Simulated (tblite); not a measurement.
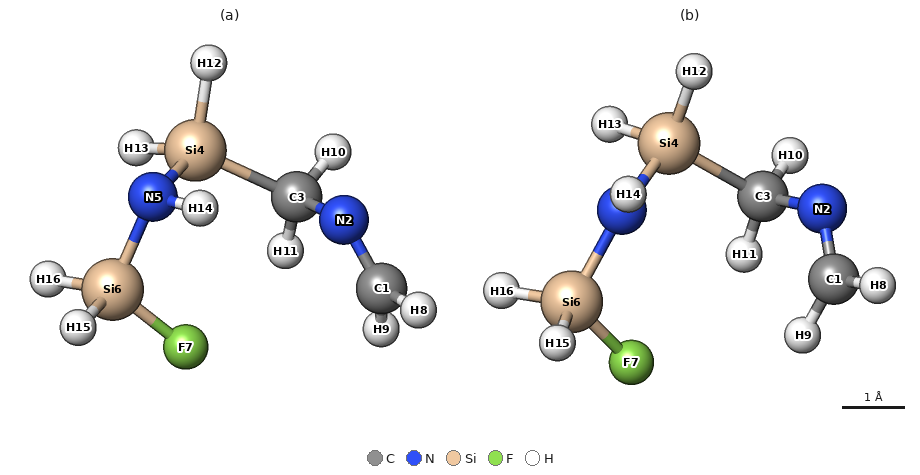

The structure of C2H9FN2Si2 before (left) and after (right) a relaxation, at one scale.

Style: ball-and-stick. Shown at a tilt.

These are results of GFN2-xTB geometry optimisation, gas phase (tblite 0.8.0), not measurements. 

Summarise the run.

The energy falls by 64.1 kJ/mol in 125 geometry steps. H9 moves most after the best rigid fit: 0.92 Å. By element the largest moves are H 0.92 Å, N 0.56 Å, F 0.47 Å, C 0.27 Å, Si 0.25 Å. Some distances before and after: Si4–Si6 2.774 → 3.123 Å, N2–C3 1.482 → 1.421 Å, C3–Si4 1.870 → 1.917 Å, Si4–N5 1.693 → 1.739 Å. Among the angles between lasting bonds that change: Si4–N5–Si6 109.9° → 129.0°, Si4–N5–H14 106.3° → 115.2°, Si6–N5–H14 107.2° → 115.7°. Among other motions, groups turn about N2–C3 by about 35°, C3–Si4 by about 25°.

Time and hardware: the GFN2-xTB geometry optimisation behind this (16 atoms in its input) took 1.6 s on one thread of Arm Neoverse N1, with a peak memory of 0.18 GiB. The host was shared with other jobs.
